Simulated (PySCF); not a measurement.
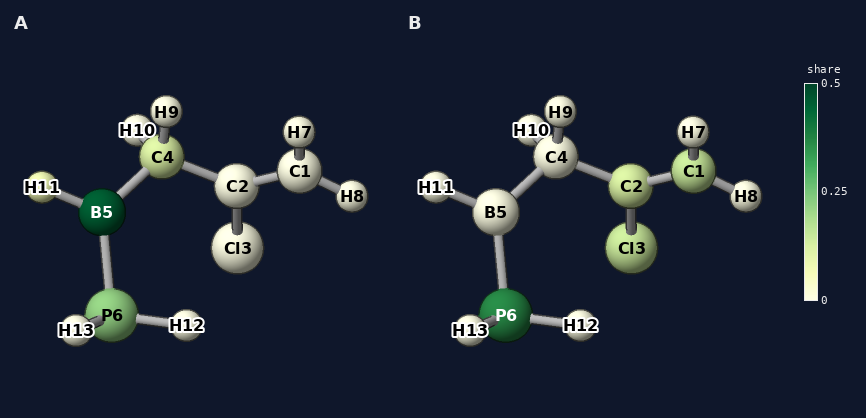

Each panel colours the atoms by their Löwdin share in one orbital (up to four of the largest shares; other atoms are shown as zero). Computed geometry: PBE0-D3(BJ)/def2-SVP optimisation. No frequency run is at hand to confirm it as a minimum. Level of theory: ωB97X-D/def2-SVPD (PySCF 2.14.0).

The panels show the HOMO, LUMO, in some order. Which is which?

Answer. A: LUMO, 0.35 eV; B5 0.45, P6 0.22, C4 0.12, H11 0.07
B: HOMO, −9.12 eV; P6 0.36, C1 0.15, Cl3 0.14, C2 0.13

The TDDFT wB97X-D/def2-SVPD run behind this (13 atoms in its input) took 3 min (wall time) on one thread of Arm Neoverse N1, with a peak memory of 0.91 GiB. The host was shared with other jobs.
